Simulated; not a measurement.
# Bands of PtSeS along high-symmetry lines

Two layers of PtSeS, a = 3.594 Å in the plane. The plot shows bands computed with PBEsol (a plane-wave cutoff of 420 eV and 6 × 6 × 1 k-points). Dots are the computed points. Zero is the top of the valence band.

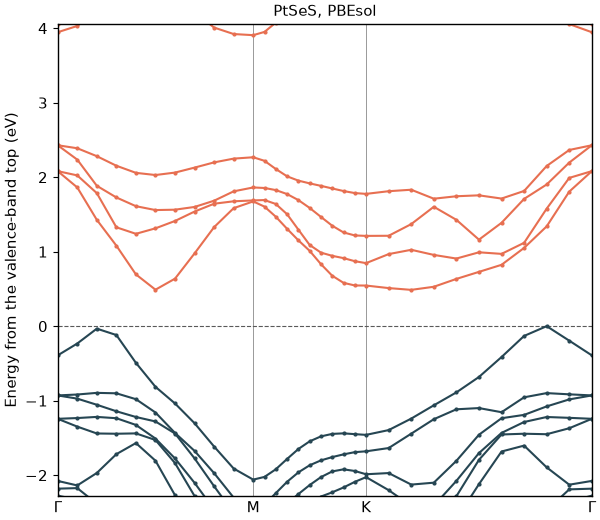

On the lines shown, the highest filled state is between Γ and K (about 20 % of the way from Γ), the lowest empty one between K and Γ (about 20 % of the way from K). The gap between them is 0.49 eV and indirect; the smallest vertical gap is 1.18 eV, between Γ and K (about 30 % of the way from Γ). Another minimum, between M and Γ (about 50 % of the way from M), lies only 2 meV higher. Spin–orbit coupling is left out.

The run (SCF and bands, PBEsol, PtSeS, 6 atoms, k-mesh 6×6×1, cutoff 420 eV) took 7.8 s on 8 threads of Arm Neoverse V1, shared host.
